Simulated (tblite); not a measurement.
Geometry relaxation, with input and output: CH₈Cl₂OSi₃

System: CH₈Cl₂OSi₃, SMILES [SiH3]C[Si](Cl)(Cl)O[SiH3].
Method: GFN2-xTB geometry optimisation, gas phase (tblite 0.8.0).

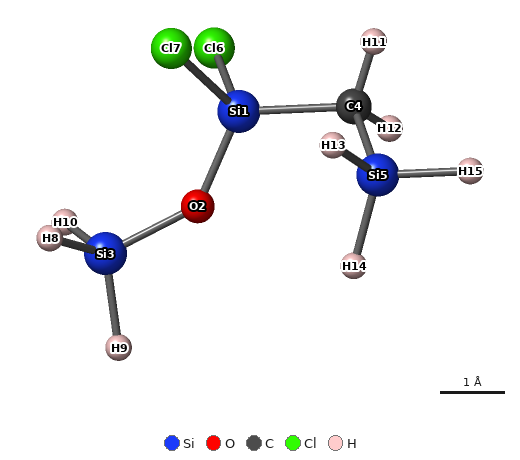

Figure 1. The input geometry (ball-and-stick view, seen at a tilt; atoms are numbered from 1 in the order of the input).

Input:
```
{"job": {"kind": "relax", "xc": "GFN2-xTB", "basis": "xTB"}, "charge": 0, "multiplicity": 1}
Si     0.088665    -0.925312     0.307074
O      1.210873     0.203716    -0.062715
Si     2.659217     0.778608     0.461656
C     -1.418032    -0.958259    -0.744932
Si    -2.118314     0.722980    -0.806435
Cl     1.011715    -2.735227     0.173104
Cl    -0.378646    -0.720530     2.273077
H      2.502625     1.386246     1.792645
H      3.163534     1.822187    -0.488769
H      3.676796    -0.327886     0.495702
H     -2.128432    -1.680471    -0.370359
H     -1.160639    -1.284283    -1.764321
H     -2.531059     1.188387     0.560188
H     -1.156417     1.718702    -1.378817
H     -3.345606     0.713436    -1.638858
```

The first line tells a small driver script what to run in tblite; the rest is the geometry in Å.

Command:
```bash
OMP_NUM_THREADS=1 python <driver script> task.json out
```

Output:
```
step      E/eV     max force
  0    -673.68913    2.818
  1    -673.84425    0.901
  2    -673.89006    0.432
  3    -673.90827    0.335
  4    -673.92462    0.342
  5    -673.94447    0.327
  6    -673.96041    0.312
  7    -673.97228    0.207
  8    -673.97940    0.214
  9    -673.98539    0.193
 10    -673.99029    0.199
 11    -673.99453    0.185
 12    -673.99899    0.142
 13    -674.00302    0.183
 14    -674.00585    0.170
 15    -674.00802    0.127
 16    -674.01025    0.151
 17    -674.01249    0.130
 18    -674.01417    0.108
 19    -674.01529    0.088
 20    -674.01648    0.091
 21    -674.01824    0.118
 22    -674.02043    0.140
 23    -674.02233    0.121
 24    -674.02350    0.072
 25    -674.02428    0.080
 26    -674.02514    0.076
 27    -674.02624    0.100
 28    -674.02750    0.100
 29    -674.02886    0.100
 30    -674.03014    0.111
 31    -674.03112    0.074
 32    -674.03183    0.057
 33    -674.03244    0.065
 34    -674.03315    0.080
 35    -674.03400    0.083
 36    -674.03482    0.077
 37    -674.03549    0.070
 38    -674.03607    0.052
 39    -674.03663    0.064
 40    -674.03715    0.052
 41    -674.03756    0.052
 42    -674.03793    0.051
 43    -674.03838    0.053
 44    -674.03894    0.065
 45    -674.03949    0.063
 46    -674.03993    0.058
 47    -674.04028    0.061
 48    -674.04064    0.062
 49    -674.04103    0.054
 50    -674.04136    0.039
 51    -674.04158    0.037
 52    -674.04178    0.045
 53    -674.04204    0.055
 54    -674.04242    0.057
 55    -674.04284    0.058
 56    -674.04317    0.044
 57    -674.04339    0.052
 58    -674.04357    0.041
 59    -674.04375    0.036
 60    -674.04396    0.035
 61    -674.04415    0.038
 62    -674.04442    0.051
 63    -674.04470    0.053
 64    -674.04489    0.032
 65    -674.04497    0.021
 66    -674.04500    0.020
 67    -674.04504    0.020
 68    -674.04512    0.030
 69    -674.04524    0.037
 70    -674.04539    0.033
 71    -674.04549    0.022
 72    -674.04556    0.017
 73    -674.04563    0.021
 74    -674.04573    0.029
 75    -674.04587    0.030
 76    -674.04597    0.017
 77    -674.04602    0.014
 78    -674.04605    0.015
 79    -674.04608    0.017
 80    -674.04613    0.016
 81    -674.04619    0.021
 82    -674.04623    0.022
 83    -674.04627    0.023
 84    -674.04633    0.027
 85    -674.04641    0.027
 86    -674.04652    0.024
 87    -674.04661    0.024
 88    -674.04668    0.028
 89    -674.04676    0.030
 90    -674.04688    0.030
 91    -674.04703    0.028
 92    -674.04717    0.023
 93    -674.04725    0.020
 94    -674.04731    0.020
 95    -674.04737    0.021
 96    -674.04745    0.023
 97    -674.04754    0.020
 98    -674.04760    0.018
 99    -674.04764    0.021
100    -674.04767    0.019
101    -674.04769    0.013
102    -674.04772    0.012
103    -674.04773    0.011
104    -674.04774    0.010
105    -674.04775    0.007
```

Trajectory as extended XYZ (Å, eV, eV/Å), 15 of the 28 frames kept, from step=0 to step=105:
```
15
Properties=species:S:1:pos:R:3:forces:R:3 step=0 energy=-673.68913
Si    0.0887   -0.9253    0.3071    1.4700  -0.4090   0.9820
O     1.2109    0.2037   -0.0627   -0.2840  -0.2320   0.1250
Si    2.6592    0.7786    0.4617    1.0110   0.2020  -0.1060
C    -1.4180   -0.9583   -0.7449    0.3110  -1.1270  -1.0290
Si   -2.1183    0.7230   -0.8064   -1.2090   2.5450   0.0060
Cl    1.0117   -2.7352    0.1731    0.0500   0.0590  -0.0560
Cl   -0.3786   -0.7205    2.2731   -0.0110   0.1010  -0.1810
H     2.5026    1.3862    1.7926   -0.1450  -0.1880  -0.1790
H     3.1635    1.8222   -0.4888   -0.5510  -0.5060   0.2100
H     3.6768   -0.3279    0.4957   -0.6090   0.3720  -0.0070
H    -2.1284   -1.6805   -0.3704   -0.1290  -0.1600   0.1560
H    -1.1606   -1.2843   -1.7643   -0.0490   0.0340   0.2760
H    -2.5311    1.1884    0.5602    0.2150  -0.2110  -0.5170
H    -1.1564    1.7187   -1.3788   -0.3350  -0.4440   0.2100
H    -3.3456    0.7134   -1.6389    0.2670  -0.0360   0.1100
15
Properties=species:S:1:pos:R:3:forces:R:3 step=8 energy=-673.97940
Si    0.1699   -0.9904    0.3446   -0.0130  -0.1120   0.1070
O     1.2442    0.1655   -0.0015   -0.0150  -0.0380  -0.0920
Si    2.6910    0.7861    0.4692   -0.0080  -0.0540  -0.0190
C    -1.3637   -0.9177   -0.7515   -0.0210  -0.0290   0.0070
Si   -2.1781    0.8008   -0.8183    0.0450   0.1150   0.0170
Cl    1.0875   -2.7889    0.1653   -0.0230   0.1200   0.0330
Cl   -0.3796   -0.6925    2.2688    0.0280  -0.0740  -0.0460
H     2.4685    1.3561    1.7907    0.0240   0.0440   0.0690
H     3.0345    1.7784   -0.5421   -0.1450  -0.0490  -0.0470
H     3.6198   -0.3384    0.4989    0.0720   0.0020   0.0190
H    -2.0822   -1.6351   -0.3629   -0.0800  -0.0450   0.1340
H    -1.1455   -1.2723   -1.7540    0.1480   0.0880  -0.1270
H    -2.5309    1.2010    0.5505   -0.0380  -0.0020  -0.1380
H    -1.1821    1.7196   -1.3776   -0.1110   0.0370  -0.0150
H    -3.3768    0.7301   -1.6717    0.1370  -0.0010   0.0980
15
Properties=species:S:1:pos:R:3:forces:R:3 step=16 energy=-674.01025
Si    0.1732   -1.0170    0.3633    0.0190  -0.1020   0.1100
O     1.2484    0.1249   -0.0099   -0.0440   0.0020   0.0190
Si    2.6774    0.7661    0.4719   -0.0170  -0.0050  -0.0490
C    -1.3461   -0.9082   -0.7417   -0.0100   0.0600   0.0170
Si   -2.1522    0.8162   -0.8179   -0.0420   0.1010   0.0010
Cl    1.1210   -2.7941    0.1814   -0.0510   0.0220   0.0300
Cl   -0.3739   -0.7258    2.2853    0.0220  -0.0540  -0.0050
H     2.4757    1.3516    1.7907   -0.0080   0.0270   0.0520
H     2.9117    1.7347   -0.5831    0.0210   0.0730  -0.0760
H     3.6391   -0.3281    0.5131    0.0800  -0.0160   0.0060
H    -2.0769   -1.6186   -0.3570   -0.0330  -0.0280  -0.0680
H    -1.0976   -1.2278   -1.7505    0.0080  -0.0380  -0.0410
H    -2.5606    1.2247    0.5271    0.0310   0.0140  -0.0110
H    -1.2137    1.7754   -1.4026   -0.0100  -0.0160   0.0280
H    -3.3493    0.7282   -1.6618    0.0340  -0.0390  -0.0130
15
Properties=species:S:1:pos:R:3:forces:R:3 step=24 energy=-674.02350
Si    0.1553   -1.0496    0.3978    0.0260  -0.0080   0.0490
O     1.2341    0.0939    0.0290    0.0110  -0.0210   0.0010
Si    2.6680    0.7694    0.4462   -0.0160  -0.0020   0.0160
C    -1.3422   -0.8930   -0.7406    0.0550  -0.0190   0.0420
Si   -2.1451    0.8368   -0.8158    0.0190  -0.0150  -0.0040
Cl    1.1069   -2.8246    0.2153   -0.0650   0.0140  -0.0060
Cl   -0.3630   -0.7944    2.3330   -0.0210  -0.0250  -0.0470
H     2.4810    1.3523    1.7710   -0.0020   0.0650   0.0070
H     2.8586    1.7342   -0.6299   -0.0100  -0.0330   0.0180
H     3.6768   -0.2874    0.5115   -0.0150   0.0180  -0.0680
H    -2.0982   -1.6054   -0.4081    0.0240  -0.0050  -0.0220
H    -1.0595   -1.1983   -1.7483   -0.0140   0.0230   0.0200
H    -2.5531    1.2610    0.5235    0.0000  -0.0110  -0.0060
H    -1.2220    1.8096   -1.3970    0.0290  -0.0070   0.0000
H    -3.3215    0.6977   -1.6793   -0.0190   0.0240  -0.0030
15
Properties=species:S:1:pos:R:3:forces:R:3 step=32 energy=-674.03183
Si    0.1473   -1.0780    0.4329   -0.0220   0.0070   0.0140
O     1.2368    0.0562    0.0739   -0.0070  -0.0140   0.0420
Si    2.6559    0.7832    0.4449    0.0130  -0.0010  -0.0360
C    -1.3260   -0.8817   -0.7305    0.0260  -0.0500  -0.0100
Si   -2.1309    0.8438   -0.8173    0.0230  -0.0020   0.0250
Cl    1.0542   -2.8725    0.2314   -0.0220   0.0140  -0.0100
Cl   -0.3855   -0.8586    2.3673   -0.0110   0.0100  -0.0490
H     2.4816    1.4071    1.7550    0.0210  -0.0080  -0.0330
H     2.8089    1.7201   -0.6606   -0.0330   0.0260   0.0040
H     3.6924   -0.2472    0.4534   -0.0090   0.0090   0.0340
H    -2.0907   -1.6037   -0.4435    0.0060  -0.0080   0.0060
H    -1.0176   -1.1578   -1.7386    0.0160  -0.0200  -0.0030
H    -2.5450    1.2759    0.5145   -0.0270   0.0020   0.0500
H    -1.2027    1.8162   -1.3880    0.0410   0.0070  -0.0240
H    -3.3022    0.6993   -1.6865   -0.0150   0.0290  -0.0100
15
Properties=species:S:1:pos:R:3:forces:R:3 step=40 energy=-674.03715
Si    0.1341   -1.1041    0.4599   -0.0410   0.0310   0.0070
O     1.2398    0.0216    0.1377   -0.0110  -0.0020  -0.0300
Si    2.6486    0.7971    0.4243    0.0270   0.0130   0.0030
C    -1.3112   -0.8818   -0.7318    0.0000  -0.0490  -0.0150
Si   -2.1085    0.8485   -0.8057    0.0100  -0.0130   0.0000
Cl    0.9989   -2.9117    0.2347    0.0380  -0.0310   0.0000
Cl   -0.4271   -0.8974    2.3835   -0.0180   0.0130   0.0040
H     2.5023    1.4511    1.7204    0.0180   0.0120   0.0250
H     2.7354    1.7308   -0.6927   -0.0240  -0.0220  -0.0080
H     3.7054   -0.2118    0.4302    0.0040   0.0180   0.0010
H    -2.0799   -1.6108   -0.4741   -0.0140   0.0100  -0.0080
H    -0.9737   -1.1447   -1.7351   -0.0210   0.0070   0.0050
H    -2.5451    1.2784    0.5216    0.0230  -0.0080   0.0210
H    -1.1669    1.8064   -1.3816    0.0350   0.0160   0.0190
H    -3.2759    0.7309   -1.6833   -0.0270   0.0040  -0.0240
15
Properties=species:S:1:pos:R:3:forces:R:3 step=48 energy=-674.04064
Si    0.1232   -1.1130    0.4656   -0.0520   0.0310  -0.0150
O     1.2393    0.0081    0.1585   -0.0130  -0.0010   0.0110
Si    2.6409    0.8077    0.4198    0.0130  -0.0010  -0.0160
C    -1.3148   -0.8946   -0.7402    0.0060  -0.0120  -0.0100
Si   -2.0954    0.8447   -0.8037    0.0230  -0.0040   0.0180
Cl    0.9896   -2.9204    0.2399    0.0290  -0.0200   0.0210
Cl   -0.4666   -0.8935    2.3809    0.0050  -0.0060  -0.0250
H     2.5308    1.4766    1.7136   -0.0260  -0.0050  -0.0060
H     2.6849    1.7265   -0.7134   -0.0040  -0.0230   0.0150
H     3.7152   -0.1836    0.4238   -0.0130   0.0150  -0.0180
H    -2.0917   -1.6191   -0.4913    0.0340   0.0200  -0.0100
H    -0.9708   -1.1514   -1.7433   -0.0250  -0.0050   0.0300
H    -2.5183    1.2599    0.5338    0.0000  -0.0050  -0.0010
H    -1.1249    1.7926   -1.3503    0.0010   0.0100   0.0020
H    -3.2652    0.7618   -1.6855    0.0230   0.0050   0.0030
15
Properties=species:S:1:pos:R:3:forces:R:3 step=56 energy=-674.04317
Si    0.1056   -1.1467    0.4879   -0.0110  -0.0090  -0.0170
O     1.2354   -0.0302    0.2299   -0.0130  -0.0150  -0.0230
Si    2.6165    0.8222    0.4002    0.0000  -0.0120   0.0090
C    -1.3001   -0.8993   -0.7499   -0.0040   0.0070   0.0070
Si   -2.0538    0.8532   -0.7887    0.0110   0.0000   0.0000
Cl    0.9741   -2.9578    0.2822    0.0070   0.0090   0.0060
Cl   -0.5276   -0.9336    2.3881   -0.0140  -0.0070   0.0050
H     2.5276    1.5213    1.6795   -0.0070  -0.0050  -0.0080
H     2.5747    1.7024   -0.7604    0.0130   0.0370  -0.0210
H     3.7289   -0.1248    0.3698   -0.0170  -0.0010   0.0020
H    -2.0908   -1.6164   -0.5286    0.0030   0.0020   0.0040
H    -0.9456   -1.1427   -1.7520    0.0110  -0.0040   0.0300
H    -2.4908    1.2498    0.5499    0.0060  -0.0060  -0.0080
H    -1.0674    1.7996   -1.3101    0.0080   0.0030   0.0150
H    -3.2103    0.8051   -1.6897    0.0070   0.0000   0.0000
15
Properties=species:S:1:pos:R:3:forces:R:3 step=60 energy=-674.04396
Si    0.1075   -1.1361    0.4758    0.0090  -0.0040   0.0160
O     1.2280   -0.0130    0.2011    0.0040  -0.0030  -0.0200
Si    2.6197    0.8178    0.4034   -0.0180   0.0160  -0.0260
C    -1.3081   -0.9043   -0.7513    0.0000   0.0020   0.0130
Si   -2.0556    0.8499   -0.7886   -0.0040   0.0060  -0.0080
Cl    0.9932   -2.9388    0.2821    0.0070  -0.0100   0.0030
Cl   -0.5226   -0.9154    2.3779   -0.0010  -0.0080  -0.0100
H     2.5153    1.5044    1.6883    0.0010  -0.0070  -0.0080
H     2.6130    1.7147   -0.7484    0.0000  -0.0030   0.0170
H     3.7212   -0.1421    0.3791   -0.0210  -0.0010   0.0060
H    -2.0969   -1.6181   -0.5147   -0.0040   0.0000   0.0080
H    -0.9649   -1.1584   -1.7538    0.0180   0.0040   0.0090
H    -2.4898    1.2419    0.5520    0.0000   0.0000  -0.0020
H    -1.0708    1.7987   -1.3073    0.0130   0.0010   0.0090
H    -3.2129    0.8012   -1.6874   -0.0020   0.0060  -0.0070
15
Properties=species:S:1:pos:R:3:forces:R:3 step=68 energy=-674.04512
Si    0.1015   -1.1563    0.4888   -0.0100  -0.0020   0.0280
O     1.2227   -0.0341    0.2175   -0.0120   0.0000  -0.0120
Si    2.5982    0.8268    0.3847    0.0190   0.0180   0.0000
C    -1.3005   -0.9066   -0.7493   -0.0050   0.0030   0.0020
Si   -2.0324    0.8550   -0.7823    0.0020   0.0000   0.0020
Cl    0.9899   -2.9586    0.3069    0.0010  -0.0030  -0.0050
Cl   -0.5553   -0.9415    2.3828    0.0200   0.0010  -0.0110
H     2.5052    1.5221    1.6652   -0.0060   0.0020   0.0020
H     2.5648    1.7177   -0.7710   -0.0110  -0.0070   0.0070
H     3.7120   -0.1175    0.3534   -0.0020  -0.0050  -0.0010
H    -2.0985   -1.6147   -0.5280   -0.0030  -0.0070   0.0000
H    -0.9432   -1.1552   -1.7479   -0.0040  -0.0020  -0.0100
H    -2.4760    1.2367    0.5583   -0.0060   0.0020  -0.0040
H    -1.0319    1.8009   -1.2765    0.0080  -0.0030   0.0030
H    -3.1805    0.8275   -1.6943    0.0090   0.0030  -0.0020
15
Properties=species:S:1:pos:R:3:forces:R:3 step=76 energy=-674.04597
Si    0.0997   -1.1614    0.4898   -0.0050   0.0080  -0.0040
O     1.2102   -0.0322    0.2018    0.0020  -0.0060   0.0020
Si    2.5838    0.8312    0.3780   -0.0070  -0.0130   0.0040
C    -1.3052   -0.9147   -0.7465    0.0080  -0.0100   0.0000
Si   -2.0168    0.8551   -0.7777    0.0010  -0.0010   0.0040
Cl    0.9962   -2.9597    0.3136    0.0020  -0.0090  -0.0100
Cl   -0.5372   -0.9392    2.3877   -0.0010   0.0020   0.0100
H     2.4860    1.5239    1.6598    0.0010  -0.0030   0.0020
H     2.5402    1.7245   -0.7742    0.0090   0.0040  -0.0060
H     3.6946   -0.1173    0.3461    0.0000   0.0170  -0.0020
H    -2.1057   -1.6211   -0.5274    0.0060   0.0150  -0.0010
H    -0.9470   -1.1614   -1.7461   -0.0100  -0.0070   0.0110
H    -2.4787    1.2344    0.5569   -0.0060   0.0000   0.0070
H    -0.9942    1.7900   -1.2462    0.0030   0.0020  -0.0020
H    -3.1497    0.8502   -1.7075   -0.0030   0.0010  -0.0150
15
Properties=species:S:1:pos:R:3:forces:R:3 step=84 energy=-674.04633
Si    0.0984   -1.1666    0.4930    0.0050   0.0130  -0.0230
O     1.2067   -0.0363    0.1992    0.0150  -0.0010   0.0000
Si    2.5757    0.8343    0.3752    0.0010  -0.0170   0.0080
C    -1.3071   -0.9167   -0.7423   -0.0010  -0.0160  -0.0010
Si   -2.0108    0.8562   -0.7767    0.0040  -0.0050   0.0020
Cl    0.9954   -2.9647    0.3068   -0.0080   0.0050   0.0010
Cl   -0.5276   -0.9375    2.3935   -0.0030  -0.0100   0.0040
H     2.4776    1.5224    1.6592   -0.0040   0.0040   0.0000
H     2.5350    1.7273   -0.7771   -0.0060   0.0090  -0.0050
H     3.6926   -0.1062    0.3411    0.0070   0.0010   0.0000
H    -2.1106   -1.6191   -0.5226   -0.0060   0.0080   0.0130
H    -0.9526   -1.1685   -1.7418    0.0030   0.0010   0.0100
H    -2.4857    1.2313    0.5550   -0.0030   0.0030  -0.0010
H    -0.9781    1.7856   -1.2339    0.0010   0.0060   0.0040
H    -3.1325    0.8609   -1.7202   -0.0040  -0.0010  -0.0100
15
Properties=species:S:1:pos:R:3:forces:R:3 step=92 energy=-674.04717
Si    0.1001   -1.1732    0.4955    0.0020  -0.0120   0.0000
O     1.2188   -0.0556    0.1958    0.0050  -0.0040   0.0020
Si    2.5713    0.8404    0.3707   -0.0110   0.0010  -0.0050
C    -1.3139   -0.9191   -0.7277   -0.0050   0.0110  -0.0120
Si   -1.9992    0.8600   -0.7801   -0.0050   0.0120  -0.0090
Cl    0.9790   -2.9773    0.2885    0.0060  -0.0100   0.0050
Cl   -0.5103   -0.9545    2.4024    0.0010   0.0020   0.0000
H     2.4551    1.5251    1.6552    0.0100   0.0020  -0.0020
H     2.5096    1.7345   -0.7807   -0.0020   0.0070   0.0030
H     3.7078   -0.0761    0.3288   -0.0030   0.0000   0.0090
H    -2.1259   -1.6073   -0.4957    0.0030  -0.0040   0.0190
H    -0.9663   -1.1884   -1.7244   -0.0050   0.0020  -0.0220
H    -2.5088    1.2284    0.5413    0.0000   0.0070  -0.0110
H    -0.9483    1.7867   -1.2031   -0.0100  -0.0090   0.0100
H    -3.0927    0.8786   -1.7583    0.0140  -0.0040   0.0130
15
Properties=species:S:1:pos:R:3:forces:R:3 step=100 energy=-674.04767
Si    0.1014   -1.1848    0.4943    0.0140  -0.0110  -0.0040
O     1.2270   -0.0745    0.1941    0.0030   0.0050  -0.0020
Si    2.5625    0.8465    0.3646   -0.0040   0.0050   0.0020
C    -1.3175   -0.9219   -0.7220   -0.0040   0.0080   0.0050
Si   -1.9866    0.8632   -0.7812   -0.0040   0.0090   0.0010
Cl    0.9734   -2.9924    0.2841   -0.0020  -0.0030   0.0030
Cl   -0.5008   -0.9650    2.4041   -0.0010   0.0030  -0.0060
H     2.4429    1.5306    1.6490    0.0010   0.0020   0.0040
H     2.4828    1.7436   -0.7834   -0.0010   0.0000  -0.0010
H     3.7124   -0.0526    0.3224    0.0020  -0.0030   0.0000
H    -2.1333   -1.5992   -0.4716   -0.0090  -0.0040  -0.0060
H    -0.9859   -1.2021   -1.7214    0.0020  -0.0060   0.0000
H    -2.5242    1.2306    0.5288   -0.0030   0.0040   0.0030
H    -0.9206    1.7865   -1.1704   -0.0030  -0.0060  -0.0020
H    -3.0573    0.8939   -1.7832    0.0080  -0.0020   0.0050
15
Properties=species:S:1:pos:R:3:forces:R:3 step=105 energy=-674.04775
Si    0.1040   -1.1874    0.4918   -0.0050   0.0040   0.0010
O     1.2283   -0.0761    0.1905   -0.0010  -0.0020  -0.0010
Si    2.5612    0.8477    0.3650    0.0040   0.0020  -0.0010
C    -1.3188   -0.9222   -0.7202   -0.0010  -0.0030   0.0000
Si   -1.9855    0.8644   -0.7802    0.0020  -0.0050   0.0030
Cl    0.9743   -2.9953    0.2835    0.0010  -0.0040   0.0000
Cl   -0.4973   -0.9644    2.4019    0.0000   0.0000  -0.0040
H     2.4410    1.5309    1.6501   -0.0020  -0.0010   0.0000
H     2.4802    1.7452   -0.7828    0.0010   0.0000   0.0020
H     3.7119   -0.0507    0.3228    0.0000   0.0030   0.0000
H    -2.1356   -1.5981   -0.4681   -0.0010   0.0020  -0.0010
H    -0.9902   -1.2051   -1.7200    0.0000   0.0030   0.0020
H    -2.5286    1.2327    0.5275    0.0010   0.0020   0.0000
H    -0.9173    1.7858   -1.1669    0.0010  -0.0020  -0.0010
H    -3.0514    0.8950   -1.7866    0.0000   0.0000   0.0000
```

Key numbers:

```csv
quantity,value
outcome,converged
total energy,−674.0477 eV
hardware,"1 CPU thread, shared host"
wall time,10 s
peak memory,0.18 GiB
```

Hardware: one thread of Intel Xeon Platinum 8488C. The machine was shared with other jobs.
